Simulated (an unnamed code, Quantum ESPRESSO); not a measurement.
## TlSi (Pm-3m): from the cell to the phonon bands

Aim: the phonon dispersion of TlSi (Pm-3m), checked by a second program.

Calculated with Quantum ESPRESSO 7.5; DFT LDA, scalar-relativistic, plane waves, JTH PAW pseudopotentials.

The structure was built from a prototype and need not be the compound's stable phase.

### Step 1. Set-up

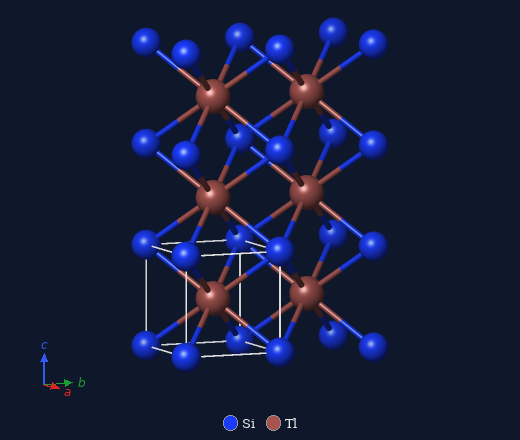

The cell as given, slightly off an axis (silicon blue, thallium brown). 1×2×3 cells are drawn. Some periodic images of atoms are drawn too.

Coordinates:

```cif
data_structure
_symmetry_space_group_name_H-M 'P 1'
_symmetry_Int_Tables_number 1
_cell_length_a 3.4705
_cell_length_b 3.4705
_cell_length_c 3.4705
_cell_angle_alpha 90.000
_cell_angle_beta 90.000
_cell_angle_gamma 90.000
_cell_volume 41.80
loop_
_atom_site_label
_atom_site_type_symbol
_atom_site_fract_x
_atom_site_fract_y
_atom_site_fract_z
_atom_site_occupancy
Si1 Si 0.00000 0.00000 0.00000 1
Tl2 Tl 0.50000 0.50000 0.50000 1
```

### Step 2. A first look

Before anything dear is run, a loose run with smearing shows whether this is a metal and how far the cell is from rest.

File probe.in:

```
 &control
    calculation='scf',
    prefix='x',
    outdir='./tmp',
    pseudo_dir='./pseudo',
    tprnfor=.true.,
    tstress=.true.,
    verbosity='high',
 /
 &system
    ibrav=1,
    celldm(1)=6.5582952,
    nat=2,
    ntyp=2,
    ecutwfc=40.0,
    ecutrho=200.0,
    occupations='smearing',
    smearing='gaussian',
    degauss=0.01,
 /
 &electrons
    conv_thr=1.0d-07,
    mixing_beta=0.7,
    electron_maxstep=100,
 /
ATOMIC_SPECIES
 Si     28.0850  Si.upf
 Tl    204.3800  Tl.upf
ATOMIC_POSITIONS crystal
 Si     0.000000000   0.000000000   0.000000000
 Tl     0.500000000   0.500000000   0.500000000
K_POINTS automatic
 6 6 6 0 0 0
```

Command:

```sh
OMP_NUM_THREADS=1 mpirun -n 4 pw.x -nk 4 -in probe.in > probe.out
```

Output:

```text
[banners, grids, parts of the stress and lines that vanish by symmetry left out]
Program PWSCF v.7.5
     file Si.upf: wavefunction(s)  0S 0P renormalized
     file Tl.upf: wavefunction(s)  0S 6P 0P 5D 0D renormalized
[...]
kinetic-energy cutoff     =      40.0000  Ry
     charge density cutoff     =     200.0000  Ry
     scf convergence threshold =      1.0E-07
[...]
Exchange-correlation= SLA PW NOGX NOGC
                           (   1   4   0   0   0   0   0)
[...]
48 Sym. Ops., with inversion, found
[...]
(     0          1          0      )
                  (     0          0          1      )
[...]
(  0.0000000  1.0000000  0.0000000 )
                  (  0.0000000  0.0000000  1.0000000 )
[...]
(     0         -1          0      )
                  (     0          0          1      )
[...]
(  0.0000000 -1.0000000  0.0000000 )
[...]
(     0          0          1      )
                  (     1          0          0      )
[...]
( -1.0000000  0.0000000  0.0000000 )
                  (  0.0000000  1.0000000  0.0000000 )
[...]
number of k points=    20  Gaussian smearing, width (Ry)=  0.0100
[...]
End of self-consistent calculation
[...]
the Fermi energy is    10.3225 ev
!    total energy              =    -859.48364489 Ry
[...]
convergence has been achieved in   7 iterations
[...]
atom    1 type  1   force =     0.00000000    0.00000000    0.00000000
     atom    2 type  2   force =     0.00000000    0.00000000    0.00000000
[...]
Total force =     0.000000     Total SCF correction =     0.000000
[...]
total   stress  (Ry/bohr**3)                   (kbar)     P=       18.12
[...]
XML data file, charge density, pseudopotentials, collected wavefunctions

   JOB DONE.
```

Wall time 2.5 s (4 MPI ranks of Arm Neoverse V2, shared host).

Numbers from this step:

```
volume per atom   : 20.90 Å³
pressure          : 1.812 GPa
gap on the k-mesh : 0 eV
```

No gap opens on this mesh, so smearing is kept; the start stands at 1.8 GPa.

### Step 3. Relaxing the cell and atoms

The harmonic expansion starts where the forces on the atoms vanish, and stress shifts the frequencies, so cell and atoms are relaxed with tight thresholds.

File relax.in:

```
 &control
    calculation='vc-relax',
    prefix='x',
    outdir='./tmp',
    pseudo_dir='./pseudo',
    tprnfor=.true.,
    tstress=.true.,
    forc_conv_thr=2.0d-05,
    etot_conv_thr=1.0d-07,
    nstep=40,
 /
 &system
    ibrav=1,
    celldm(1)=6.5582952,
    nat=2,
    ntyp=2,
    ecutwfc=40.0,
    ecutrho=200.0,
    occupations='smearing',
    smearing='mv',
    degauss=0.02,
 /
 &electrons
    conv_thr=1.0d-11,
    mixing_beta=0.7,
    electron_maxstep=100,
 /
 &ions
 /
 &cell
    press_conv_thr=0.2,
 /
ATOMIC_SPECIES
 Si     28.0850  Si.upf
 Tl    204.3800  Tl.upf
ATOMIC_POSITIONS crystal
 Si     0.000000000   0.000000000   0.000000000
 Tl     0.500000000   0.500000000   0.500000000
K_POINTS automatic
 10 10 10 0 0 0
```

Command:

```sh
OMP_NUM_THREADS=1 mpirun -n 4 pw.x -nk 4 -in relax.in > relax.out
```

Output:

```text
[banners, grids, parts of the stress and lines that vanish by symmetry left out]
[banner, memory and clock lines left out]
Program PWSCF v.7.5

[...]
kinetic-energy cutoff     =      40.0000  Ry
     charge density cutoff     =     200.0000  Ry
     scf convergence threshold =      1.0E-11
[...]
energy convergence thresh.=      1.0E-07
     force convergence thresh. =      2.0E-05
     press convergence thresh. =      2.0E-01
     Exchange-correlation= SLA PW NOGX NOGC
                           (   1   4   0   0   0   0   0)
[...]
48 Sym. Ops., with inversion, found
[...]
number of k points=    56  Marzari-Vanderbilt smearing, width (Ry)=  0.0200
[...]
c_bands:  3 eigenvalues not converged
     c_bands:  2 eigenvalues not converged
[...]
End of self-consistent calculation
[...]
the Fermi energy is    10.1741 ev
!    total energy              =    -859.48813006 Ry
[...]
convergence has been achieved in  10 iterations
[...]
atom    1 type  1   force =     0.00000000    0.00000000    0.00000000
     atom    2 type  2   force =     0.00000000    0.00000000    0.00000000
     Total force =     0.000000     Total SCF correction =     0.000000
[...]
total   stress  (Ry/bohr**3)                   (kbar)     P=       18.57
[...]
number of bfgs steps    =   0
[...]
CELL_PARAMETERS (alat=  6.55829520)
[...]
ATOMIC_POSITIONS (crystal)
Si               0.0000000000        0.0000000000        0.0000000000
Tl               0.5000000000        0.5000000000        0.5000000000
[...]
New effective cutoffs (rho, wfc):  197.92   39.74
[...]
End of self-consistent calculation
[...]
the Fermi energy is    10.0329 ev
!    total energy              =    -859.48840348 Ry
[...]
convergence has been achieved in  17 iterations
[...]
atom    1 type  1   force =     0.00000000    0.00000000    0.00000000
     atom    2 type  2   force =     0.00000000    0.00000000    0.00000000
     Total force =     0.000000     Total SCF correction =     0.000000
[...]
total   stress  (Ry/bohr**3)                   (kbar)     P=       11.48
[...]
number of bfgs steps    =   1
[...]
CELL_PARAMETERS (alat=  6.55829520)
[...]
ATOMIC_POSITIONS (crystal)
Si               0.0000000000        0.0000000000        0.0000000000
Tl               0.5000000000        0.5000000000        0.5000000000
[...]
New effective cutoffs (rho, wfc):  196.56   39.47
[...]
End of self-consistent calculation
[...]
the Fermi energy is     9.8796 ev
!    total energy              =    -859.48856004 Ry
[...]
convergence has been achieved in  22 iterations
[...]
atom    1 type  1   force =     0.00000000    0.00000000    0.00000000
     atom    2 type  2   force =     0.00000000    0.00000000    0.00000000
     Total force =     0.000000     Total SCF correction =     0.000000
[...]
total   stress  (Ry/bohr**3)                   (kbar)     P=        4.08
[...]
number of bfgs steps    =   2
[...]
CELL_PARAMETERS (alat=  6.55829520)
[...]
ATOMIC_POSITIONS (crystal)
[...]
New effective cutoffs (rho, wfc):  195.81   39.32
[...]
End of self-consistent calculation
[...]
the Fermi energy is     9.7951 ev
!    total energy              =    -859.48858340 Ry
[...]
convergence has been achieved in  22 iterations
[...]
atom    1 type  1   force =     0.00000000    0.00000000    0.00000000
     atom    2 type  2   force =     0.00000000    0.00000000    0.00000000
     Total force =     0.000000     Total SCF correction =     0.000000
[...]
total   stress  (Ry/bohr**3)                   (kbar)     P=        0.08
[...]
number of bfgs steps    =   3
[...]
CELL_PARAMETERS (alat=  6.55829520)
[...]
ATOMIC_POSITIONS (crystal)
[...]
New effective cutoffs (rho, wfc):  195.79   39.31
[...]
End of self-consistent calculation
[...]
the Fermi energy is     9.7934 ev
!    total energy              =    -859.48858341 Ry
[...]
convergence has been achieved in  14 iterations
[...]
atom    1 type  1   force =     0.00000000    0.00000000    0.00000000
     atom    2 type  2   force =     0.00000000    0.00000000    0.00000000
     Total force =     0.000000     Total SCF correction =     0.000000
[...]
total   stress  (Ry/bohr**3)                   (kbar)     P=       -0.00
[...]
bfgs converged in   5 scf cycles and   4 bfgs steps
[...]
End of BFGS Geometry Optimization
     Final enthalpy           =    -859.4885834085 Ry
     File ./tmp/x.bfgs deleted, as requested
[...]
CELL_PARAMETERS (alat=  6.55829520)
[...]
ATOMIC_POSITIONS (crystal)
Si               0.0000000000        0.0000000000        0.0000000000
Tl               0.5000000000        0.5000000000        0.5000000000
[...]
Final scf calculation at the relaxed structure.
[...]
kinetic-energy cutoff     =      40.0000  Ry
     charge density cutoff     =     200.0000  Ry
     scf convergence threshold =      1.0E-13
[...]
press convergence thresh. =      2.0E-01
     Exchange-correlation= SLA PW NOGX NOGC
                           (   1   4   0   0   0   0   0)
[...]
48 Sym. Ops., with inversion, found
[...]
number of k points=    56  Marzari-Vanderbilt smearing, width (Ry)=  0.0200
[...]
c_bands:  2 eigenvalues not converged
     c_bands:  4 eigenvalues not converged
[...]
c_bands:  2 eigenvalues not converged
[...]
c_bands:  1 eigenvalues not converged
[...]
End of self-consistent calculation
[...]
the Fermi energy is     9.7934 ev
!    total energy              =    -859.48878164 Ry
[...]
convergence has been achieved in  13 iterations
[...]
atom    1 type  1   force =     0.00000000    0.00000000    0.00000000
     atom    2 type  2   force =     0.00000000    0.00000000    0.00000000
     Total force =     0.000000     Total SCF correction =     0.000000
[...]
total   stress  (Ry/bohr**3)                   (kbar)     P=        1.41
[...]
XML data file, charge density, pseudopotentials, collected wavefunctions
```

The job ended after 36 s (4 MPI ranks; 2.4 min of CPU time).

Relaxation path:

```
step  energy less that of the first step (eV)  largest force (eV/Å)  pressure (GPa)  volume (Å³)
   1                                   0.0000                0.0000            1.86        41.80
   2                                  -0.0037                0.0000            1.15        42.20
   3                                  -0.0059                0.0000            0.41        42.64
   4                                  -0.0062                0.0000            0.01        42.88
   5                                  -0.0062                0.0000            0.00        42.89
   6                                  -0.0089                0.0000            0.14        42.89
```

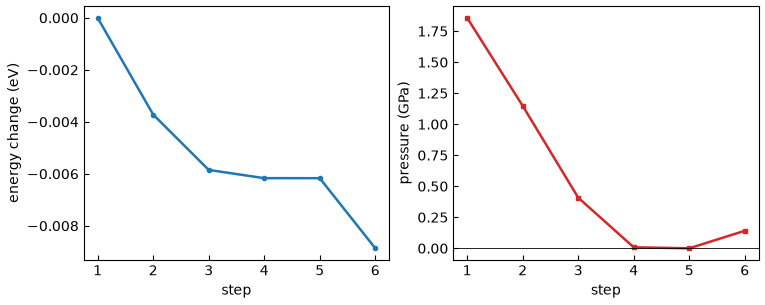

Energy and pressure along the relaxation.

```csv
"conventional cell, symmetrised",before,after,change
a (Å),3.471,3.500,+0.9 %
b (Å),3.471,3.500,+0.9 %
c (Å),3.471,3.500,+0.9 %
volume (Å³/atom),20.90,21.44,+2.6 %
```

The relaxed structure:

```cif
data_structure
_symmetry_space_group_name_H-M 'P 1'
_symmetry_Int_Tables_number 1
_cell_length_a 3.5003
_cell_length_b 3.5003
_cell_length_c 3.5003
_cell_angle_alpha 90.000
_cell_angle_beta 90.000
_cell_angle_gamma 90.000
_cell_volume 42.89
loop_
_atom_site_label
_atom_site_type_symbol
_atom_site_fract_x
_atom_site_fract_y
_atom_site_fract_z
_atom_site_occupancy
Si1 Si 0.00000 0.00000 0.00000 1
Tl2 Tl 0.50000 0.50000 0.50000 1
```

The last row of the table of steps is pw.x's closing run on a basis chosen anew for the final cell, so its energy can jump.

This step gave:

```yaml
volume_per_atom: 21.44 Å³
pressure: 0.141 GPa
```

The volume changes by +2.6 % from the cell with which this run began.

### Step 4. Relaxation

A variable-cell run keeps the plane waves of its start, so its end shows a stress on a fresh basis; a second run from that cell removes it.

relax.in, as its differences from that of step 3:

```diff
@@ -13,3 +13,3 @@
     ibrav=1,
-    celldm(1)=6.5582952,
+    celldm(1)=6.61469998,
     nat=2,
```

Output:

```text
[banners, grids, parts of the stress and lines that vanish by symmetry left out]
[banner, memory and clock lines left out]
Program PWSCF v.7.5

[...]
kinetic-energy cutoff     =      40.0000  Ry
     charge density cutoff     =     200.0000  Ry
     scf convergence threshold =      1.0E-11
[...]
energy convergence thresh.=      1.0E-07
     force convergence thresh. =      2.0E-05
     press convergence thresh. =      2.0E-01
     Exchange-correlation= SLA PW NOGX NOGC
                           (   1   4   0   0   0   0   0)
[...]
48 Sym. Ops., with inversion, found
[...]
number of k points=    56  Marzari-Vanderbilt smearing, width (Ry)=  0.0200
[...]
c_bands:  2 eigenvalues not converged
[...]
End of self-consistent calculation
[...]
the Fermi energy is     9.7934 ev
!    total energy              =    -859.48878164 Ry
[...]
convergence has been achieved in  10 iterations
[...]
atom    1 type  1   force =     0.00000000    0.00000000    0.00000000
     atom    2 type  2   force =     0.00000000    0.00000000    0.00000000
     Total force =     0.000000     Total SCF correction =     0.000000
[...]
total   stress  (Ry/bohr**3)                   (kbar)     P=        1.45
[...]
number of bfgs steps    =   0
[...]
CELL_PARAMETERS (alat=  6.61469998)
[...]
ATOMIC_POSITIONS (crystal)
Si               0.0000000000        0.0000000000        0.0000000000
Tl               0.5000000000        0.5000000000        0.5000000000
[...]
New effective cutoffs (rho, wfc):  199.30   39.98
[...]
End of self-consistent calculation
[...]
the Fermi energy is     9.7826 ev
!    total energy              =    -859.48878332 Ry
[...]
convergence has been achieved in  12 iterations
[...]
atom    1 type  1   force =     0.00000000    0.00000000    0.00000000
     atom    2 type  2   force =     0.00000000    0.00000000    0.00000000
     Total force =     0.000000     Total SCF correction =     0.000000
[...]
total   stress  (Ry/bohr**3)                   (kbar)     P=        0.86
[...]
number of bfgs steps    =   1
[...]
CELL_PARAMETERS (alat=  6.61469998)
[...]
ATOMIC_POSITIONS (crystal)
Si               0.0000000000        0.0000000000        0.0000000000
Tl               0.5000000000        0.5000000000        0.5000000000
[...]
New effective cutoffs (rho, wfc):  199.20   39.96
[...]
End of self-consistent calculation
[...]
the Fermi energy is     9.7708 ev
!    total energy              =    -859.48878433 Ry
[...]
convergence has been achieved in  15 iterations
[...]
atom    1 type  1   force =     0.00000000    0.00000000    0.00000000
     atom    2 type  2   force =     0.00000000    0.00000000    0.00000000
     Total force =     0.000000     Total SCF correction =     0.000000
[...]
total   stress  (Ry/bohr**3)                   (kbar)     P=        0.35
[...]
number of bfgs steps    =   2
[...]
CELL_PARAMETERS (alat=  6.61469998)
[...]
ATOMIC_POSITIONS (crystal)
[...]
New effective cutoffs (rho, wfc):  199.12   39.94
[...]
End of self-consistent calculation
[...]
the Fermi energy is     9.7624 ev
!    total energy              =    -859.48878452 Ry
[...]
convergence has been achieved in  15 iterations
[...]
atom    1 type  1   force =     0.00000000    0.00000000    0.00000000
     atom    2 type  2   force =     0.00000000    0.00000000    0.00000000
     Total force =     0.000000     Total SCF correction =     0.000000
[...]
total   stress  (Ry/bohr**3)                   (kbar)     P=       -0.03
[...]
number of bfgs steps    =   3
[...]
small trust_radius: resetting bfgs history
[...]
CELL_PARAMETERS (alat=  6.61469998)
[...]
ATOMIC_POSITIONS (crystal)
[...]
New effective cutoffs (rho, wfc):  199.12   39.94
[...]
End of self-consistent calculation
[...]
the Fermi energy is     9.7627 ev
!    total energy              =    -859.48878452 Ry
[...]
convergence has been achieved in  11 iterations
[...]
atom    1 type  1   force =     0.00000000    0.00000000    0.00000000
     atom    2 type  2   force =     0.00000000    0.00000000    0.00000000
     Total force =     0.000000     Total SCF correction =     0.000000
[...]
total   stress  (Ry/bohr**3)                   (kbar)     P=       -0.01
[...]
bfgs converged in   5 scf cycles and   4 bfgs steps
[...]
End of BFGS Geometry Optimization
     Final enthalpy           =    -859.4887845182 Ry
     File ./tmp/x.bfgs deleted, as requested
[...]
CELL_PARAMETERS (alat=  6.61469998)
[...]
ATOMIC_POSITIONS (crystal)
Si               0.0000000000        0.0000000000        0.0000000000
Tl               0.5000000000        0.5000000000        0.5000000000
[...]
Final scf calculation at the relaxed structure.
[...]
kinetic-energy cutoff     =      40.0000  Ry
     charge density cutoff     =     200.0000  Ry
     scf convergence threshold =      1.0E-13
[...]
press convergence thresh. =      2.0E-01
     Exchange-correlation= SLA PW NOGX NOGC
                           (   1   4   0   0   0   0   0)
[...]
48 Sym. Ops., with inversion, found
[...]
number of k points=    56  Marzari-Vanderbilt smearing, width (Ry)=  0.0200
[...]
c_bands:  3 eigenvalues not converged
     c_bands:  3 eigenvalues not converged
     c_bands:  2 eigenvalues not converged
[...]
c_bands:  2 eigenvalues not converged
     c_bands:  3 eigenvalues not converged
[...]
End of self-consistent calculation
[...]
the Fermi energy is     9.7627 ev
!    total energy              =    -859.48879706 Ry
[...]
convergence has been achieved in  11 iterations
[...]
atom    1 type  1   force =     0.00000000    0.00000000    0.00000000
     atom    2 type  2   force =     0.00000000    0.00000000    0.00000000
     Total force =     0.000000     Total SCF correction =     0.000000
[...]
total   stress  (Ry/bohr**3)                   (kbar)     P=        0.08
[...]
XML data file, charge density, pseudopotentials, collected wavefunctions
```

Elapsed: 29 s, on 4 MPI ranks; 2 min of CPU time.

Little changed from the start: no atom moved by 0.005 Å and no cell edge by 0.1 %.

The last row of the table of steps is pw.x's closing run on a basis chosen anew for the final cell, so its energy can jump.

Numbers from this step:

| Property | Result |
| --- | --- |
| volume per atom | 21.49 Å³ |
| pressure | 0.008 GPa |

The volume changes by +0.2 % from the cell with which this run began.

### Step 5. Ground state

The response is built on this ground state, so it is converged far tighter than an energy would need. Smearing stays on, as the first look found no gap above 0.3 eV.

File scf.in:

```
 &control
    calculation='scf',
    prefix='x',
    outdir='./tmp',
    pseudo_dir='./pseudo',
    tprnfor=.true.,
    tstress=.true.,
 /
 &system
    ibrav=1,
    celldm(1)=6.61934304,
    nat=2,
    ntyp=2,
    ecutwfc=40.0,
    ecutrho=200.0,
    occupations='smearing',
    smearing='mv',
    degauss=0.02,
 /
 &electrons
    conv_thr=1.0d-12,
    mixing_beta=0.7,
    electron_maxstep=100,
 /
ATOMIC_SPECIES
 Si     28.0850  Si.upf
 Tl    204.3800  Tl.upf
ATOMIC_POSITIONS crystal
 Si     0.000000000   0.000000000   0.000000000
 Tl     0.500000000   0.500000000   0.500000000
K_POINTS automatic
 10 10 10 0 0 0
```

Command:

```sh
OMP_NUM_THREADS=1 mpirun -n 4 pw.x -nk 4 -in scf.in > scf.out
```

Output:

```text
[banners, grids, parts of the stress and lines that vanish by symmetry left out]
[banner, memory and clock lines left out]
Program PWSCF v.7.5

[...]
kinetic-energy cutoff     =      40.0000  Ry
     charge density cutoff     =     200.0000  Ry
     scf convergence threshold =      1.0E-12
[...]
Exchange-correlation= SLA PW NOGX NOGC
                           (   1   4   0   0   0   0   0)
[...]
48 Sym. Ops., with inversion, found
[...]
number of k points=    56  Marzari-Vanderbilt smearing, width (Ry)=  0.0200
[...]
End of self-consistent calculation
[...]
the Fermi energy is     9.7627 ev
!    total energy              =    -859.48879706 Ry
[...]
convergence has been achieved in  11 iterations
[...]
atom    1 type  1   force =     0.00000000    0.00000000    0.00000000
     atom    2 type  2   force =     0.00000000    0.00000000    0.00000000
     Total force =     0.000000     Total SCF correction =     0.000000
[...]
total   stress  (Ry/bohr**3)                   (kbar)     P=        0.09
[...]
XML data file, charge density, pseudopotentials, collected wavefunctions
```

Wall time 6.3 s (4 MPI ranks).

Numbers from this step:

```yaml
pressure: 0.009 GPa
```

The cell stands at 0.009 GPa, close enough for phonons.

[end of part 1 of 3]

[Host names and launcher messages were left out of these logs when they were recorded.]

[Logs are printed without paths, hosts, clocks, repeated set-up lines and the standing remarks that a program may print on its own settings, such as how far it seeks lower states.]

[Hosts, paths, dates, database ids (printed as entryN), source tags and the programs' standing remarks are cut or masked in the printed files.]
